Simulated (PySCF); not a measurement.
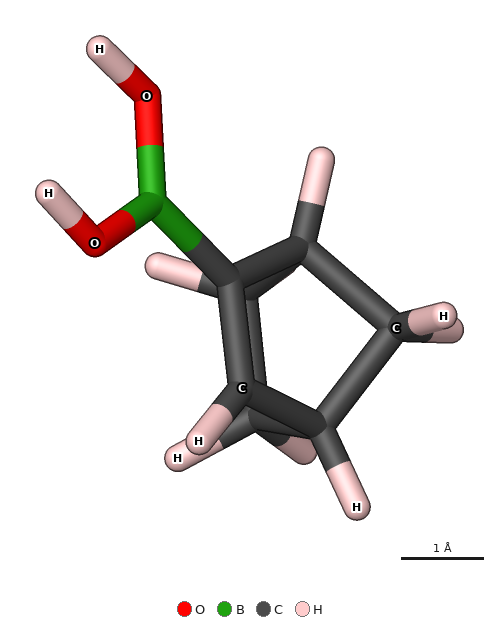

Figure 1. The input geometry (stick view, seen at a tilt). Bond lengths as drawn: B–C 1.56 Å, B–O 1.36 Å, C–C 1.34 to 1.55 Å, C–H 1.07 to 1.09 Å and H–O 0.96 Å.

**C7H11BO2: NMR shielding calculation**

System: C7H11BO2.
Method: GIAO KT2/6-31G* NMR shielding, non-relativistic, gas phase (PySCF 2.14.0).

The geometry comes from this level: GFN2-xTB. Figures and captions count atoms from 1; the log counts them from 0 in places.

## Input file
```
{"job": {"xc": "KT2", "basis": "6-31G*", "kind": "nmr", "pop": false}, "charge": 0, "multiplicity": 1}
O      3.103674    -0.725515    -0.785549
B      2.294304     0.085282    -0.052053
O      2.761362     0.925874     0.910616
C      0.761830     0.056286    -0.327092
C      0.069115    -0.750643    -1.139602
C     -1.393976    -0.445511    -0.984354
C     -1.770571    -0.972850     0.421133
C     -0.992578    -0.032675     1.359696
C     -0.271708     0.916430     0.376757
C     -1.331238     1.061326    -0.717943
H      4.042172    -0.681147    -0.597302
H      3.707267     0.927151     1.061342
H      0.462985    -1.542818    -1.749609
H     -2.047048    -0.791583    -1.782392
H     -1.482937    -2.016228     0.543322
H     -2.846228    -0.892122     0.577764
H     -0.277582    -0.564408     1.985326
H     -1.665469     0.529581     2.006986
H      0.115734     1.823213     0.832127
H     -0.976441     1.627471    -1.577835
H     -2.271589     1.479831    -0.361812
```

The first line tells a small driver script what to run in PySCF; the rest is the geometry in Å.

Launch command:
```bash
OMP_NUM_THREADS=1 python <driver script> task.json out
```

## Log
```
coarse grid: 17680 points
cycle   1  E = -456.1674675108  dE =  1.488e+00  |g| = 1.127e+00  |ddm| = 4.355e+00
cycle   2  E = -455.6934706273  dE =  4.740e-01  |g| = 1.864e+00  |ddm| = 2.992e+00
cycle   3  E = -456.4346059351  dE = -7.411e-01  |g| = 1.625e-01  |ddm| = 2.032e+00
cycle   4  E = -456.4372413964  dE = -2.635e-03  |g| = 1.316e-01  |ddm| = 3.089e-01
cycle   5  E = -456.4418250329  dE = -4.584e-03  |g| = 3.440e-02  |ddm| = 1.655e-01
cycle   6  E = -456.4421119793  dE = -2.869e-04  |g| = 1.043e-02  |ddm| = 5.027e-02
cycle   7  E = -456.4421397714  dE = -2.779e-05  |g| = 2.035e-03  |ddm| = 1.533e-02
cycle   8  E = -456.4421406800  dE = -9.086e-07  |g| = 6.315e-04  |ddm| = 2.559e-03
final grid: 171176 points
cycle   9  E = -456.2663318607  dE = -2.111e-04  |g| = 1.161e-02  |ddm| = 7.536e-02
cycle  10  E = -456.2662807397  dE =  5.112e-05  |g| = 1.856e-02  |ddm| = 3.471e-02
cycle  11  E = -456.2663643396  dE = -8.360e-05  |g| = 1.420e-03  |ddm| = 2.298e-02
cycle  12  E = -456.2663647214  dE = -3.818e-07  |g| = 7.432e-04  |ddm| = 2.388e-03
cycle  13  E = -456.2663648556  dE = -1.342e-07  |g| = 2.326e-04  |ddm| = 9.737e-04
cycle  14  E = -456.2663648696  dE = -1.401e-08  |g| = 6.155e-05  |ddm| = 2.966e-04
cycle  15  E = -456.2663648705  dE = -9.114e-10  |g| = 1.934e-05  |ddm| = 8.418e-05
```

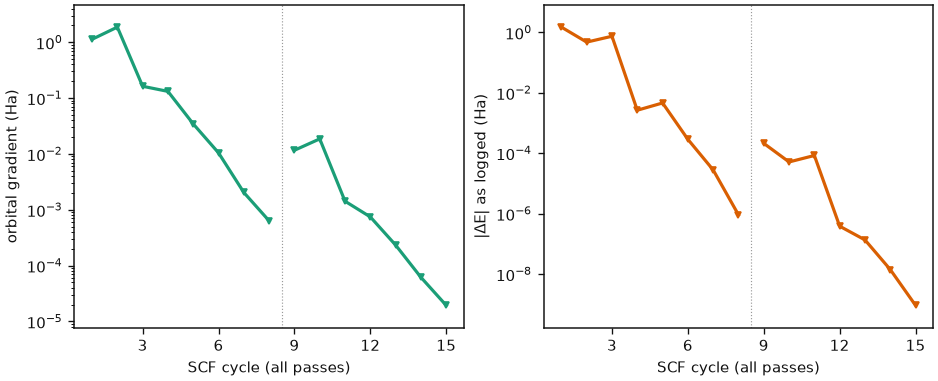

Figure 2. Convergence of the self-consistent field: orbital gradient and size of the energy change against the SCF cycle. The dotted line marks the change from a coarse to the final integration grid. The first 8 cycles use a coarse grid, the final grid takes over at cycle 9, and the field converges after 15 cycles in all.

```
converged SCF energy = -456.2663648705

GIAO shielding tensors (ppm)
atom      isotropic    diamagn.    paramagn.     s11        s22        s33       span
  0 O      228.373     382.730    -154.357    155.761    259.159    270.198    114.437
  1 B       93.710     205.089    -111.379     86.247     91.498    103.384     17.136
  2 O      222.524     384.613    -162.090    151.649    255.932    259.990    108.341
  3 C       67.146     245.014    -177.868     -7.761     36.876    172.323    180.084
  4 C       58.765     257.667    -198.902    -33.309     47.303    162.301    195.611
  5 C      150.388     249.280     -98.892    140.022    149.056    162.086     22.064
  6 C      169.363     248.351     -78.989    158.701    165.798    183.589     24.887
  7 C      168.685     248.130     -79.445    159.439    163.588    183.029     23.590
  8 C      150.530     246.890     -96.359    142.025    147.041    162.525     20.500
  9 C      146.259     251.598    -105.339    123.286    146.686    168.804     45.519
 10 H       29.860      26.531       3.329     24.929     25.613     39.037     14.107
 11 H       29.703      27.012       2.690     24.917     25.571     38.619     13.701
 12 H       25.516      31.717      -6.201     23.829     25.533     27.185      3.356
 13 H       29.357      30.719      -1.363     25.884     26.666     35.519      9.635
 14 H       31.231      30.701       0.530     26.838     28.051     38.803     11.965
 15 H       30.508      30.812      -0.304     25.939     27.846     37.739     11.800
 16 H       31.185      31.064       0.122     26.221     29.163     38.172     11.951
 17 H       30.489      31.139      -0.649     25.787     28.021     37.660     11.873
 18 H       29.014      31.409      -2.395     25.160     27.621     34.260      9.100
 19 H       30.816      31.167      -0.351     27.075     27.974     37.399     10.325
 20 H       31.074      31.934      -0.860     26.816     27.498     38.908     12.092
```

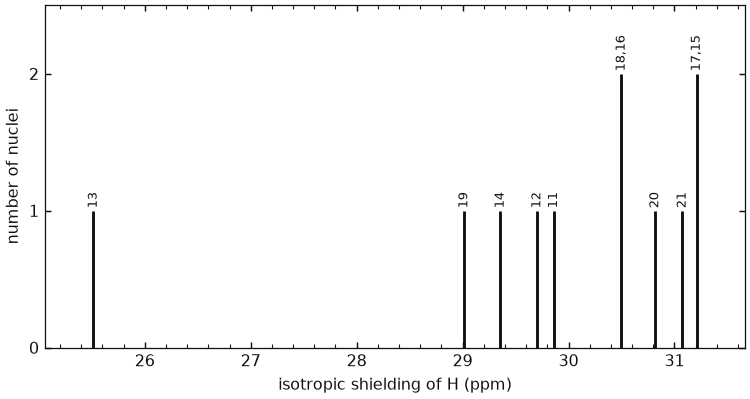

Figure 3. Isotropic shieldings of the hydrogen nuclei in this fixed geometry, labelled by atom number; shielding grows to the right, so chemical shift grows to the left. The least shielded is H13 (25.5 ppm), the most shielded H15 (31.2 ppm).

## Key numbers

| quantity | value |
| --- | --- |
| outcome | converged |
| total energy | −456.266365 hartree |
| HOMO | −5.32 eV |
| LUMO | −0.81 eV |
| dipole moment | 2.19 D |
| isotropic shielding, O | 222.5 to 228.4 ppm |
| isotropic shielding, B | 93.7 ppm |
| isotropic shielding, C | 58.8 to 169.4 ppm |
| isotropic shielding, H | 25.5 to 31.2 ppm |
| hardware | 1 CPU thread, shared host |
| wall time | 46 s |
| peak memory | 0.69 GiB |

Hardware used: one thread of Intel Xeon at 2.6 GHz. The machine was shared with other jobs.
